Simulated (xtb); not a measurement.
**A workflow on triplet CH8AlNSi**

Wanted: a geometry optimisation (triplet CH8AlNSi, GFN2-xTB), then vibrational wavenumbers (triplet CH8AlNSi, GFN2-xTB) of CH8AlNSi. 

The results are computed with xtb 6.7.1.

6 further runs of the same task are left out: 6 set aside as unsound or not needed.

### Step 1. The molecule

The species is CH8AlNSi (12 atoms), meant as a triplet with charge 0. As SMILES of the parent species, `N[SiH2][CH2][AlH2]`. Geometry: a rough force-field guess. This is one conformer, not always the lowest. That shape belongs to the parent species and isn't relaxed for this state. The run starts from this shape.

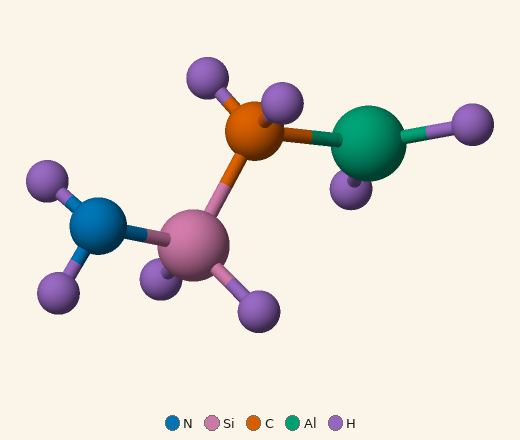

Viewed from a chosen angle; nitrogen blue, silicon pink, carbon orange, aluminium teal, hydrogen purple.

### Step 2. A geometry optimisation at GFN2-xTB (run 1)

coord

```
$coord
     -1.693572552890      4.045903632824      0.404212418057  n
     -1.514426516275      0.759480929487      0.513060642836  si
      1.721729472147     -0.172531995178     -0.366417895565  c
      2.235546005432     -3.902095474740     -0.208436791546  al
     -1.469640007121      4.640033526406     -1.528977407435  h
     -3.668525325736      4.590900647166      0.784614286945  h
     -3.246171536882     -0.377756252313     -1.268762120074  h
     -2.011235514439     -0.075022127148      3.076663103503  h
      2.224963539134      0.521375437784     -2.200775044739  h
      3.135433585979      0.690883871163      1.057490739341  h
      0.324088030373     -5.639698646333     -1.917127153433  h
      4.107319731874     -5.185597458586      1.718705910347  h
$end
```

Launch:

```console
$ xtb coord --gfn2 --uhf 2 -o tight | tee out.txt
```

Output:

```text
* xtb version 6.7.1
   ID    Z sym.   atoms
    1    7 n      1
    2   14 si     2
    3    6 c      3
    4   13 al     4
    5    1 h      5-12

           -------------------------------------------------
          |                Calculation Setup                |
           -------------------------------------------------

          program call               : xtb coord --gfn2 --uhf 2 -o tight
          coordinate file            : coord
          omp threads                :                     1

           -------------------------------------------------
          |                 G F N 2 - x T B                 |
           -------------------------------------------------

      * Hamiltonian:
        H0-scaling (s, p, d)           1.850000    2.230000    2.230000
        zeta-weighting                 0.500000
      * Dispersion:
        s8                             2.700000
        a1                             0.520000
        a2                             5.000000
        s9                             5.000000
      * Repulsion:
        kExp                           1.500000    1.000000
        rExp                           1.000000
      * Coulomb:
        alpha                          2.000000
        third order                    shell-resolved
        anisotropic                    true
        a3                             3.000000
        a5                             4.000000
        cn-shift                       1.200000
        cn-exp                         4.000000
        max-rad                        5.000000

          ...................................................
          :                      SETUP                      :
          :.................................................:
          :  # basis functions                  36          :
          :  # atomic orbitals                  34          :
          :  # shells                           18          :
          :  # electrons                        24          :
          :  max. iterations                   250          :
          :  Hamiltonian                  GFN2-xTB          :
          :  restarted?                      false          :
          :  GBSA solvation                  false          :
          :  PC potential                    false          :
          :  electronic temp.          300.0000000     K    :
          :  accuracy                    1.0000000          :
          :  -> integral cutoff          0.2500000E+02      :
          :  -> integral neglect         0.1000000E-07      :
          :  -> SCF convergence          0.1000000E-05 Eh   :
          :  -> wf. convergence          0.1000000E-03 e    :
          :  Broyden damping             0.4000000          :
          :  net charge                          0          :
          :  unpaired electrons                  2          :
          ...................................................

 iter      E             dE          RMSdq      gap      omega  full diag
   1    -11.3749237 -0.113749E+02  0.977E+00    0.45       0.0  T
   2    -11.3920458 -0.171220E-01  0.108E+01    0.22       1.0  T
   3    -11.7044350 -0.312389E+00  0.874E+00    0.78       1.0  T
[... 29 lines of this table left out ...]
  33    -11.8656825 -0.148396E-08  0.212E-04    0.70     136.4  T

   *** convergence criteria satisfied after 33 iterations ***

         #    Occupation            Energy/Eh            Energy/eV
      -------------------------------------------------------------
         1        2.0000           -0.7438865             -20.2422
       ...           ...                  ...                  ...
         7        2.0000           -0.4624732             -12.5845
         8        2.0000           -0.4358927             -11.8612
         9        2.0000           -0.4234019             -11.5214
[... 8 lines of this table left out ...]
        18                         -0.1316975              -3.5837
       ...                                ...                  ...
        34                          0.9202363              25.0409
      -------------------------------------------------------------
                  HL-Gap            0.0257687 Eh            0.7012 eV
             Fermi-level           -0.2959766 Eh           -8.0539 eV

 transition dipole moment (au) for excitation:          12          13
     X       Y       Z
   0.1971  -0.8341  -0.0284  total (au/Debye):    0.858   2.180
 dE (eV)             :    4.645
 oscillator strength :  0.11833E+00

 SCC (total)                   0 d,  0 h,  0 min,  0.009 sec
 SCC setup                      ...        0 min,  0.000 sec (  0.865%)
 Dispersion                     ...        0 min,  0.000 sec (  0.469%)
 classical contributions        ...        0 min,  0.000 sec (  0.238%)
 integral evaluation            ...        0 min,  0.001 sec (  7.313%)
 iterations                     ...        0 min,  0.006 sec ( 65.952%)
 molecular gradient             ...        0 min,  0.001 sec ( 13.728%)
 printout                       ...        0 min,  0.001 sec ( 11.332%)

[... 3 lines left out ...]
         :: total energy             -11.746433816904 Eh    ::
[... 40 lines left out ...]
          :   grad. convergence          0.8000000E-03 Eh/α :
[... 43 lines left out ...]
 * total energy  :   -11.7640548 Eh     change       -0.1762098E-01 Eh
[... 33 lines left out ...]
 * total energy  :   -11.7765765 Eh     change       -0.4923803E-02 Eh
[... 33 lines left out ...]
 * total energy  :   -11.7820651 Eh     change       -0.2250398E-02 Eh
[... 33 lines left out ...]
 * total energy  :   -11.7883027 Eh     change       -0.1528750E-02 Eh
[... 33 lines left out ...]
 * total energy  :   -11.7895961 Eh     change        0.2716089E-03 Eh
[... 33 lines left out ...]
 * total energy  :   -11.7920399 Eh     change       -0.8389676E-03 Eh
[... 33 lines left out ...]
 * total energy  :   -11.7934384 Eh     change       -0.9605827E-03 Eh
[... 33 lines left out ...]
 * total energy  :   -11.7941947 Eh     change       -0.2555304E-03 Eh
[... 33 lines left out ...]
 * total energy  :   -11.7945066 Eh     change       -0.1687850E-03 Eh
[... 33 lines left out ...]
 * total energy  :   -11.7946847 Eh     change       -0.7287553E-04 Eh
[... 44 lines left out ...]
 * total energy  :   -11.7949047 Eh     change       -0.8873952E-04 Eh
[... 33 lines left out ...]
 * total energy  :   -11.7951766 Eh     change       -0.1533179E-03 Eh
[... 33 lines left out ...]
 * total energy  :   -11.7953879 Eh     change       -0.1306898E-03 Eh
[... 33 lines left out ...]
 * total energy  :   -11.7956112 Eh     change       -0.7796090E-04 Eh
[... 33 lines left out ...]
 * total energy  :   -11.7957001 Eh     change       -0.3692357E-04 Eh
[... 33 lines left out ...]
 * total energy  :   -11.7957252 Eh     change       -0.1154462E-04 Eh
[... 33 lines left out ...]
 * total energy  :   -11.7957552 Eh     change       -0.1830269E-04 Eh
[... 33 lines left out ...]
 * total energy  :   -11.7957872 Eh     change       -0.1776227E-04 Eh
[... 33 lines left out ...]
 * total energy  :   -11.7958408 Eh     change       -0.2924295E-04 Eh
[... 33 lines left out ...]
 * total energy  :   -11.7959139 Eh     change       -0.2506271E-04 Eh
[... 33 lines left out ...]
 * total energy  :   -11.7959679 Eh     change       -0.3075309E-04 Eh
[... 44 lines left out ...]
 * total energy  :   -11.7959962 Eh     change       -0.1001393E-04 Eh
[... 33 lines left out ...]
 * total energy  :   -11.7960032 Eh     change       -0.2783821E-05 Eh
[... 33 lines left out ...]
 * total energy  :   -11.7960170 Eh     change       -0.6815796E-05 Eh
[... 33 lines left out ...]
 * total energy  :   -11.7960329 Eh     change       -0.8648228E-05 Eh
[... 33 lines left out ...]
 * total energy  :   -11.7960464 Eh     change       -0.5759590E-05 Eh
[... 33 lines left out ...]
 * total energy  :   -11.7960546 Eh     change       -0.3192139E-05 Eh
[... 35 lines left out ...]
 * total energy  :   -11.7960590 Eh     change       -0.1609906E-05 Eh
[... 23 lines left out ...]
   *** GEOMETRY OPTIMIZATION CONVERGED AFTER 57 ITERATIONS ***
[... 18 lines left out ...]
 final structure:
[... 60 lines left out ...]
          :  -> SCF convergence          0.1000000E-05 Eh   :
[... 11 lines left out ...]
   *** convergence criteria satisfied after 3 iterations ***
[... 16 lines left out ...]
 transition dipole moment (au) for excitation:          12          13
     X       Y       Z
  -0.0380  -0.4578   0.0177  total (au/Debye):    0.460   1.168
 dE (eV)             :    2.707
 oscillator strength :  0.19819E-01

 SCC (total)                   0 d,  0 h,  0 min,  0.003 sec
 SCC setup                      ...        0 min,  0.000 sec (  0.947%)
 Dispersion                     ...        0 min,  0.000 sec (  0.495%)
 classical contributions        ...        0 min,  0.000 sec (  0.249%)
 integral evaluation            ...        0 min,  0.001 sec ( 16.572%)
 iterations                     ...        0 min,  0.001 sec ( 20.623%)
 molecular gradient             ...        0 min,  0.001 sec ( 33.334%)
 printout                       ...        0 min,  0.001 sec ( 27.554%)

         :::::::::::::::::::::::::::::::::::::::::::::::::::::
         ::                     SUMMARY                     ::
         :::::::::::::::::::::::::::::::::::::::::::::::::::::
         :: total energy             -11.796059965640 Eh    ::
         :: gradient norm              0.000270336891 Eh/a0 ::
         :: HOMO-LUMO gap              2.336391547793 eV    ::
         ::.................................................::
         :: SCC energy               -11.926353656111 Eh    ::
         :: -> isotropic ES            0.043243910631 Eh    ::
         :: -> anisotropic ES          0.006763017601 Eh    ::
         :: -> anisotropic XC          0.002245076915 Eh    ::
         :: -> dispersion             -0.007271243849 Eh    ::
         :: repulsion energy           0.130293690471 Eh    ::
         :: add. restraining           0.000000000000 Eh    ::
         :: total charge               0.000000000130 e     ::
         :::::::::::::::::::::::::::::::::::::::::::::::::::::

           -------------------------------------------------
          |                Property Printout                |
           -------------------------------------------------

    * Orbital Energies and Occupations

         #    Occupation            Energy/Eh            Energy/eV
      -------------------------------------------------------------
         1        2.0000           -0.7306262             -19.8814
         2        2.0000           -0.5907961             -16.0764
         3        2.0000           -0.5657144             -15.3939
[... 20 lines of this table left out ...]
        24                          0.0664949               1.8094
       ...                                ...                  ...
        34                          0.9348004              25.4372
      -------------------------------------------------------------
                  HL-Gap            0.0858608 Eh            2.3364 eV
             Fermi-level           -0.2956588 Eh           -8.0453 eV

     #   Z          covCN         q      C6AA      α(0)
     1   7 n        2.541    -0.404    30.525     8.205
     2  14 si       3.547     0.480    99.621    19.230
     3   6 c        3.490    -0.170    25.863     7.574
[... 8 lines of this table left out ...]
    12   1 h        0.870    -0.219    12.442     5.524

 Mol. C6AA /au·bohr⁶  :       2132.784207
 Mol. C8AA /au·bohr⁸  :      83013.097041
 Mol. α(0) /au        :         80.708592

Wiberg/Mayer (AO) data.
largest (>0.10) Wiberg bond orders for each atom

 ---------------------------------------------------------------------------
     #   Z sym  total        # sym  WBO       # sym  WBO       # sym  WBO
 ---------------------------------------------------------------------------
     1   7 n    3.206 --     2 si   1.158     6 h    0.968     5 h    0.965
     2  14 si   3.826 --     1 n    1.158     8 h    0.880     7 h    0.873
                             3 c    0.865
     3   6 c    3.560 --     9 h    0.961    10 h    0.955     2 si   0.865
                             4 al   0.527    11 h    0.133
     4  13 al   2.321 --    12 h    0.900    11 h    0.750     3 c    0.527
[... 7 lines of this table left out ...]
    12   1 h    0.944 --     4 al   0.900
 ---------------------------------------------------------------------------

Topologies differ in total number of bonds
Writing topology from bond orders to xtbtopo.mol

molecular dipole:
                 x           y           z       tot (Debye)
 q only:       -0.417       0.995      -0.465
   full:       -0.236       1.125      -0.633       3.335
molecular quadrupole (traceless):
                xx          xy          yy          xz          yz          zz
 q only:        3.320      -1.166      -1.149      -3.268       1.915      -2.172
  q+dip:        2.272      -0.545      -1.211      -3.465       1.418      -1.062
   full:        1.316      -1.272       2.114      -4.111       0.865      -3.430

           -------------------------------------------------
          |                Geometry Summary                 |
           -------------------------------------------------

      molecular mass/u    :       89.1480024
   center of mass at/Å    :        0.2158697      -0.2722051       0.0103072
  moments of inertia/u·Å² :        0.4444299E+02   0.3015822E+03   0.3110172E+03
rotational constants/cm⁻¹ :        0.3793091E+00   0.5589730E-01   0.5420160E-01

 * 10 selected distances

     #   Z          #   Z                                           value/Å
     1   7 n        2  14 si                                      1.7253370
     2  14 si       3   6 c                                       1.8902478 (max)
     1   7 n        5   1 h                                       1.0073375
     1   7 n        6   1 h                                       1.0065505 (min)
     2  14 si       7   1 h                                       1.4735818
     2  14 si       8   1 h                                       1.4587630
     3   6 c        9   1 h                                       1.0860374
     3   6 c       10   1 h                                       1.0886073
     4  13 al      11   1 h                                       1.6287158
     4  13 al      12   1 h                                       1.5899141

 * 6 distinct bonds (by element types)

   Z      Z             #   av. dist./Å        max./Å        min./Å
   1 H    6 C           2     1.0873224     1.0886073     1.0860374
   1 H    7 N           2     1.0069440     1.0073375     1.0065505
   1 H   13 Al          2     1.6093149     1.6287158     1.5899141
   1 H   14 Si          2     1.4661724     1.4735818     1.4587630
   6 C   14 Si          1     1.8902478     1.8902478     1.8902478
   7 N   14 Si          1     1.7253370     1.7253370     1.7253370

optimized geometry written to: xtbopt.coord

           -------------------------------------------------
          | TOTAL ENERGY              -11.796059965640 Eh   |
          | GRADIENT NORM               0.000270336891 Eh/α |
          | HOMO-LUMO GAP               2.336391547793 eV   |
           -------------------------------------------------

------------------------------------------------------------------------
------------------------------------------------------------------------
 total:
 * wall-time:     0 d,  0 h,  0 min,  0.233 sec
 *  cpu-time:     0 d,  0 h,  0 min,  0.233 sec
 * ratio c/w:     1.000 speedup
 SCF:
 * wall-time:     0 d,  0 h,  0 min,  0.009 sec
 *  cpu-time:     0 d,  0 h,  0 min,  0.009 sec
 * ratio c/w:     1.000 speedup
 ANC optimizer:
 * wall-time:     0 d,  0 h,  0 min,  0.217 sec
 *  cpu-time:     0 d,  0 h,  0 min,  0.217 sec
 * ratio c/w:     1.000 speedup
```

Standard error:

```text
normal termination of xtb
```

Run time: 0.25 s. Hardware: 1 thread of AMD EPYC 9R45 (Zen 5), shared host.

The path in brief:

```tsv
step	energy from the first frame kept (eV)
0	0.0000
3	-0.8202
6	-1.0977
9	-1.1745
12	-1.2529
15	-1.2996
18	-1.3110
21	-1.3190
24	-1.3286
27	-1.3382
30	-1.3410
33	-1.3421
36	-1.3436
39	-1.3464
42	-1.3484
45	-1.3488
48	-1.3494
51	-1.3500
54	-1.3503
56	-1.3504
```

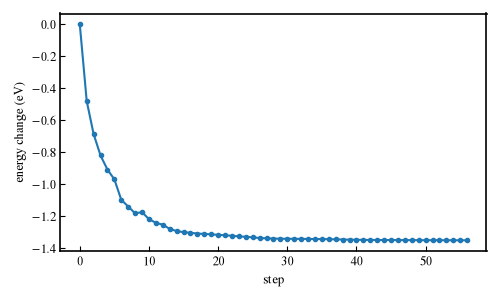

Energy along the run.

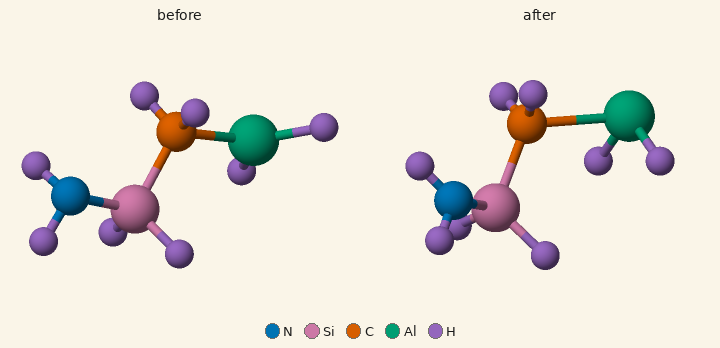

Before and after, at one scale.

After the run. Bond lengths: N1–Si2 1.725 Å, Si2–C3 1.890 Å, C3–Al4 2.204 Å, N1–H5 1.007 Å, N1–H6 1.007 Å, Si2–H7 1.474 Å, Si2–H8 1.459 Å, C3–H9 1.086 Å, C3–H10 1.089 Å, Al4–H11 1.629 Å, Al4–H12 1.590 Å. Some angles: N1–Si2–C3 103.7°, Si2–C3–Al4 116.2°, N1–Si2–H7 115.9°, N1–Si2–H8 104.7°, C3–Si2–H7 106.8°, C3–Si2–H8 114.6°, Si2–N1–H5 120.1°, Si2–N1–H6 118.9°, Si2–C3–H9 116.8°, Si2–C3–H10 114.8°.

(Continued in part 2 of 2.)
